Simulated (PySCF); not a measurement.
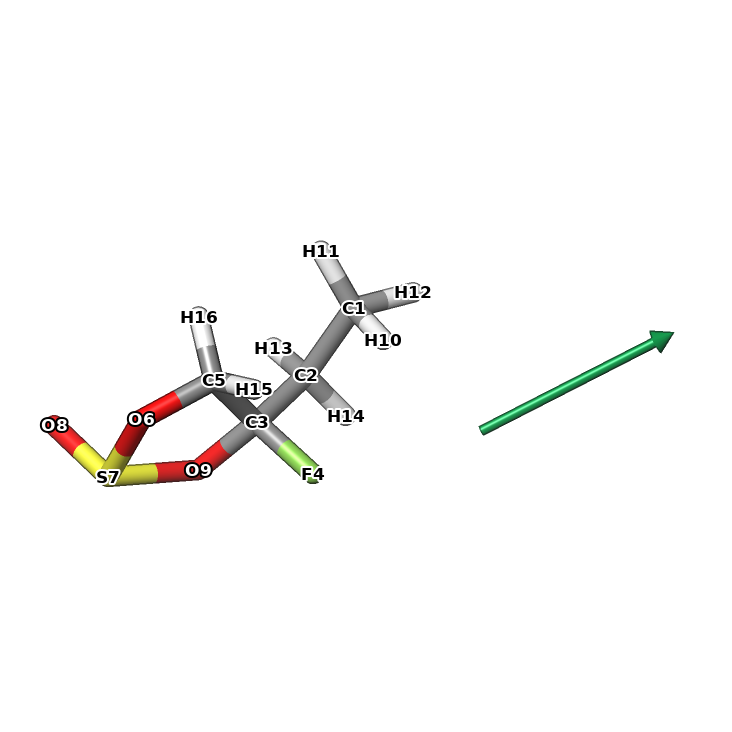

The arrow beside the molecule shows the direction of the dipole moment, from the negative to the positive end (its length means nothing). Geometry: a frame of a GFN2-xTB molecular-dynamics simulation, not a minimum. Level of theory: PBE0/pcSseg-1, gas phase (PySCF 2.14.0).

**Estimate the dipole moment.**

2.78 D; it points from the side of O8 to the side of H12 (the outermost atoms at the two ends).

Timing: the PBE0/pcSseg-1 NMR shielding run behind this (16 atoms in its input) took 77 s of wall time on one thread (processor not recorded).
